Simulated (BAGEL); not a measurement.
# CS (carbon monosulfide): HF/MIDI! (DC, density fitting with tzvpp-jkfit)

Aim: the energy change on altering one bond length of CS (carbon monosulfide) at HF/MIDI! (DC, density fitting with tzvpp-jkfit), from 2 runs. 

The calculation is run with BAGEL 1.2.2.

5 further runs of the same task are left out: 3 that didn't finish, 2 set aside as unsound or not needed.

## 1. The molecule

The species is CS (2 atoms), meant as a singlet with charge 0. As SMILES, `[C-]#[S+]`. Geometry: the measured bond length.

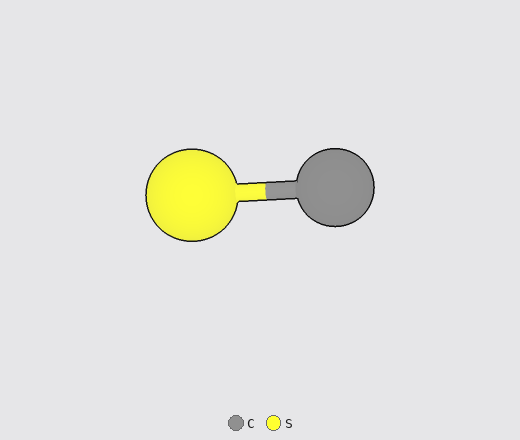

The structure, seen from a chosen angle (carbon grey, sulfur yellow).

## 2. Energy and gradient at HF/MIDI! (DC, density fitting with tzvpp-jkfit)

Input file calc.json:

```json
{ "bagel": [

{
  "title": "molecule",
  "basis": "midi_.json",
  "df_basis": "tzvpp-jkfit",
  "angstrom": "true",
  "cartesian": "true",
  "finite_nucleus": "true",
  "geometry": [
    { "atom": "C", "xyz": [    0.000000,    0.000000,    0.000000 ] },
    { "atom": "S", "xyz": [    0.000000,    0.000000,    1.534941 ] }
  ]
},
{ "title": "hf" },
{
  "title": "force",
  "method": [
    { "title": "dhf", "gaunt": "false", "breit": "false", "thresh": 1.0e-10 }
  ]
}

]}
```

The basis set MIDI! is read from a file made from the Basis Set Exchange's data (not shown).

On the command line:

```
BAGEL_NUM_THREADS=1 BAGEL calc.json > calc.out
```

Output:

```text
* using 1 threads per process

  ===============================================================
  ===============================================================

  Cartesian basis functions are used
  *** Geometry ***

  { "atom" : "C", "xyz" : [      0.000000,      0.000000,      0.000000 ] },
  { "atom" : "S", "xyz" : [      0.000000,      0.000000,      2.900618 ] },

  Number of auxiliary basis functions:      244

  Since a DF basis is specified, we compute 2- and 3-index integrals:
    o Being stored without compression. Storage requirement is 0.002 GB

  Number of basis functions:       28
  Number of electrons      :       22

    * METHOD: MOLECULE                             0.03

  *** RHF ***

  === Nuclear Repulsion ===
    33.0963940792

      * DIIS with orbital gradients will be used.

  === RHF iteration (midi_.json) ===
      0       -426.99862923          0.13007781           0.00
      1       -431.18915392          0.13061066           0.00
      2       -433.07154650          0.03408443           0.00
      3       -433.19310477          0.00923019           0.00
      4       -433.20033949          0.00133649           0.00
      5       -433.20054643          0.00012047           0.00
      6       -433.20054976          0.00002160           0.00
      7       -433.20054987          0.00000825           0.00
      8       -433.20054988          0.00000182           0.00
      9       -433.20054988          0.00000022           0.00
     10       -433.20054988          0.00000009           0.00
     11       -433.20054988          0.00000002           0.00
     12       -433.20054988          0.00000000           0.00
    * SCF iteration converged.

    * Permanent dipole moment:
           (   -0.000000,     0.000000,    -0.510170) a.u.

    * METHOD: HF                                   0.05

  The gradients will be computed analytically.
  *** Geometry (Relativistic) ***

  *** Dirac HF ***

  === Nuclear Repulsion ===
    33.0963940792

      * DIIS with orbital gradients will be used.

  === Dirac RHF iteration (midi_.json, RKB) ===
imaginary part of energy is nonzero!! Perhaps Fock is not Hermite for some reasons 2.715490172e-11
      0       -434.19968922          0.00059487           0.31
imaginary part of energy is nonzero!! Perhaps Fock is not Hermite for some reasons 5.624964719e-12
      1       -434.19967912          0.00004179           0.30
imaginary part of energy is nonzero!! Perhaps Fock is not Hermite for some reasons -3.600843158e-11
      2       -434.19968157          0.00003417           0.27
imaginary part of energy is nonzero!! Perhaps Fock is not Hermite for some reasons -8.70984703e-12
      3       -434.19968447          0.00000799           0.27
imaginary part of energy is nonzero!! Perhaps Fock is not Hermite for some reasons -1.066732238e-11
      4       -434.19968551          0.00000252           0.27
imaginary part of energy is nonzero!! Perhaps Fock is not Hermite for some reasons -1.535115946e-11
      5       -434.19968561          0.00000061           0.29
imaginary part of energy is nonzero!! Perhaps Fock is not Hermite for some reasons -4.167207721e-11
      6       -434.19968561          0.00000017           0.27
imaginary part of energy is nonzero!! Perhaps Fock is not Hermite for some reasons -1.395464941e-11
      7       -434.19968562          0.00000008           0.27
imaginary part of energy is nonzero!! Perhaps Fock is not Hermite for some reasons 2.559800551e-11
      8       -434.19968562          0.00000005           0.23
imaginary part of energy is nonzero!! Perhaps Fock is not Hermite for some reasons 9.55079681e-12
      9       -434.19968562          0.00000003           0.26
imaginary part of energy is nonzero!! Perhaps Fock is not Hermite for some reasons -4.892983296e-11
     10       -434.19968562          0.00000001           0.26
imaginary part of energy is nonzero!! Perhaps Fock is not Hermite for some reasons -5.283323165e-12
     11       -434.19968562          0.00000000           0.25
imaginary part of energy is nonzero!! Perhaps Fock is not Hermite for some reasons 3.891293778e-11
     12       -434.19968562          0.00000000           0.26
imaginary part of energy is nonzero!! Perhaps Fock is not Hermite for some reasons -1.767886269e-11
     13       -434.19968562          0.00000000           0.26
imaginary part of energy is nonzero!! Perhaps Fock is not Hermite for some reasons -6.175283589e-12
     14       -434.19968562          0.00000000           0.26
imaginary part of energy is nonzero!! Perhaps Fock is not Hermite for some reasons 2.975341685e-11
     15       -434.19968562          0.00000000           0.26
imaginary part of energy is nonzero!! Perhaps Fock is not Hermite for some reasons -3.012242587e-11
     16       -434.19968562          0.00000000           0.23
    * SCF iteration converged.

    * Permanent dipole moment: Dirac Hartree-Fock
           (    0.000000,     0.000000,    -0.506743) a.u.

  * Nuclear energy gradient

    o Atom   0
        x         -0.0000000000
        y         -0.0000000000
        z          0.0012735765
    o Atom   1
        x          0.0000000000
        y          0.0000000000
        z         -0.0012735765
  * Gradient computed with                              0.63

    * METHOD: FORCE                                5.54

  ===============================================================
```

Wall time 6.3 s (1 thread of Intel Xeon Platinum 8488C (Sapphire Rapids), shared host); peak memory 0.19 GiB.

## 3. The distorted shape

Input file job.json:

```json
{ "bagel" : [

{
  "title" : "molecule",
  "basis" : "midi_.json",
  "df_basis" : "tzvpp-jkfit",
  "angstrom" : "true",
  "cartesian" : "true",
  "finite_nucleus" : "true",
  "geometry" : [
    { "atom" : "C", "xyz" : [    0.000000,    0.000000,   -0.153459 ] },
    { "atom" : "S", "xyz" : [    0.000000,    0.000000,    1.534941 ] }
  ]
},
{
  "title" : "hf"
},
{
  "title" : "force",
  "method" : [
    {
      "title" : "dhf",
      "gaunt" : "false",
      "breit" : "false",
      "thresh" : 1.0e-10
    }
  ]
}

]}
```

The basis set MIDI! is read from a file made from the Basis Set Exchange's data (not shown).

On the command line:

```
BAGEL_NUM_THREADS=1 BAGEL job.json > job.out
```

Output:

```text
* using 1 threads per process

  ===============================================================
  ===============================================================

  Cartesian basis functions are used
  *** Geometry ***

  { "atom" : "C", "xyz" : [      0.000000,      0.000000,     -0.289995 ] },
  { "atom" : "S", "xyz" : [      0.000000,      0.000000,      2.900618 ] },

  Number of auxiliary basis functions:      244

  Since a DF basis is specified, we compute 2- and 3-index integrals:
    o Being stored without compression. Storage requirement is 0.002 GB

  Number of basis functions:       28
  Number of electrons      :       22

    * METHOD: MOLECULE                             0.03

  *** RHF ***

  === Nuclear Repulsion ===
    30.0882564702

      * DIIS with orbital gradients will be used.

  === RHF iteration (midi_.json) ===
      0       -427.32693725          0.12523575           0.00
      1       -430.19601391          0.15050750           0.00
      2       -433.03181098          0.03488827           0.00
      3       -433.16957352          0.01044788           0.00
      4       -433.17840452          0.00305951           0.00
      5       -433.17914730          0.00054202           0.00
      6       -433.17919084          0.00014913           0.00
      7       -433.17919764          0.00007127           0.00
      8       -433.17919842          0.00000596           0.00
      9       -433.17919843          0.00000141           0.00
     10       -433.17919843          0.00000015           0.00
     11       -433.17919843          0.00000004           0.00
     12       -433.17919843          0.00000001           0.00
     13       -433.17919843          0.00000000           0.00
    * SCF iteration converged.

    * Permanent dipole moment:
           (    0.000000,     0.000000,    -0.230871) a.u.

    * METHOD: HF                                   0.05

  The gradients will be computed analytically.
  *** Geometry (Relativistic) ***

  *** Dirac HF ***

  === Nuclear Repulsion ===
    30.0882564702

      * DIIS with orbital gradients will be used.

  === Dirac RHF iteration (midi_.json, RKB) ===
imaginary part of energy is nonzero!! Perhaps Fock is not Hermite for some reasons -2.950710221e-11
      0       -434.17830430          0.00059530           0.30
imaginary part of energy is nonzero!! Perhaps Fock is not Hermite for some reasons 1.826037962e-11
      1       -434.17829388          0.00005345           0.30
imaginary part of energy is nonzero!! Perhaps Fock is not Hermite for some reasons 3.860378338e-12
      2       -434.17829618          0.00005081           0.27
imaginary part of energy is nonzero!! Perhaps Fock is not Hermite for some reasons -5.976597388e-11
      3       -434.17830257          0.00001055           0.27
imaginary part of energy is nonzero!! Perhaps Fock is not Hermite for some reasons 4.990507726e-12
      4       -434.17830482          0.00000409           0.27
imaginary part of energy is nonzero!! Perhaps Fock is not Hermite for some reasons -4.942090525e-11
      5       -434.17830518          0.00000124           0.29
imaginary part of energy is nonzero!! Perhaps Fock is not Hermite for some reasons -5.700127747e-12
      6       -434.17830521          0.00000055           0.26
imaginary part of energy is nonzero!! Perhaps Fock is not Hermite for some reasons -3.418151477e-11
      7       -434.17830521          0.00000032           0.27
imaginary part of energy is nonzero!! Perhaps Fock is not Hermite for some reasons 3.14167823e-11
      8       -434.17830521          0.00000018           0.27
imaginary part of energy is nonzero!! Perhaps Fock is not Hermite for some reasons -1.68303147e-11
      9       -434.17830521          0.00000009           0.28
imaginary part of energy is nonzero!! Perhaps Fock is not Hermite for some reasons -2.267079079e-11
     10       -434.17830521          0.00000003           0.26
imaginary part of energy is nonzero!! Perhaps Fock is not Hermite for some reasons 1.929390283e-11
     11       -434.17830521          0.00000002           0.25
imaginary part of energy is nonzero!! Perhaps Fock is not Hermite for some reasons -3.97111884e-11
     12       -434.17830521          0.00000001           0.26
imaginary part of energy is nonzero!! Perhaps Fock is not Hermite for some reasons 5.822600676e-11
     13       -434.17830521          0.00000000           0.25
imaginary part of energy is nonzero!! Perhaps Fock is not Hermite for some reasons -2.191304911e-12
     14       -434.17830521          0.00000000           0.25
imaginary part of energy is nonzero!! Perhaps Fock is not Hermite for some reasons -1.125230659e-11
     15       -434.17830521          0.00000000           0.24
imaginary part of energy is nonzero!! Perhaps Fock is not Hermite for some reasons 1.127544214e-12
     16       -434.17830521          0.00000000           0.25
imaginary part of energy is nonzero!! Perhaps Fock is not Hermite for some reasons -8.391054661e-11
     17       -434.17830521          0.00000000           0.26
imaginary part of energy is nonzero!! Perhaps Fock is not Hermite for some reasons 1.021933633e-11
     18       -434.17830521          0.00000000           0.26
imaginary part of energy is nonzero!! Perhaps Fock is not Hermite for some reasons 9.380938064e-12
     19       -434.17830521          0.00000000           0.23
    * SCF iteration converged.

    * Permanent dipole moment: Dirac Hartree-Fock
           (   -0.000000,     0.000000,    -0.227961) a.u.

  * Nuclear energy gradient

    o Atom   0
        x         -0.0000000000
        y         -0.0000000000
        z         -0.1300423301
    o Atom   1
        x          0.0000000000
        y          0.0000000000
        z          0.1300423301
  * Gradient computed with                              0.61

    * METHOD: FORCE                                6.30

  ===============================================================
```

Run time: 6.9 s. Hardware: 1 thread of Intel Xeon Platinum 8488C (Sapphire Rapids), shared host; peak memory 0.19 GiB.

## 4. What came out

At HF/MIDI! (DC, density fitting with tzvpp-jkfit):

```
                                                         quantity          value
                                        first shape: total energy  -434.19969 Eh
                                       first shape: dipole moment         1.29 D
                            first shape: largest force on an atom     0.065 eV/Å
                                    distorted shape: total energy  -434.17831 Eh
                                   distorted shape: dipole moment         0.58 D
                        distorted shape: largest force on an atom     6.687 eV/Å
energy change with the C1–S2 bond stretched from 1.535 to 1.688 Å       0.582 eV
```

With the C1–S2 bond stretched from 1.535 to 1.688 Å the energy rises by 0.58 eV (13.4 kcal/mol). The first shape isn't relaxed at this level, so the change isn't measured from a minimum.
